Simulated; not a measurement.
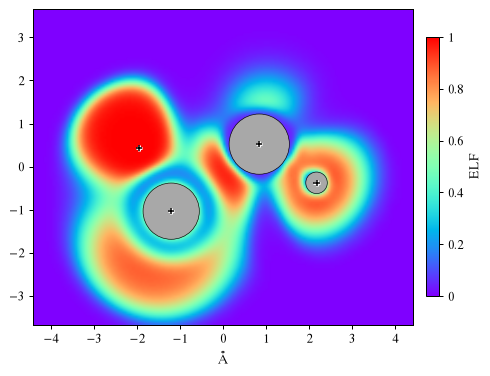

The electron localisation function on a plane through atoms (crosses mark nuclei in the plane; grey discs cover the cores).

Method: RKS PBE0-D4/def2-TZVPP.

Candidates:
A. C₂H₉NSi
B. CClF₂ (charge +1)
C. FH₄SbSi

**Which candidate gave the map?**

Candidate C: FH₄SbSi on the plane of atoms Si2, Sb3 and H7, which holds F, Si, Sb and H. Si–F (1.61 Å): the ELF peaks at about 0.85 in the valence shell of F, 0.6 Å from its nucleus, and is about 0.55 at the midpoint. Si–Sb (2.57 Å): the ELF peaks at about 0.95 between the atoms: localised, covalent bonding.

Timing: 3 timed runs behind this (PBE0-D4/def2-TZVPP) took 1.4 to 2.8 s of wall time each, on 2 to 4 threads of various AMD EPYC and Arm Neoverse processors. Shared hosts; development build.
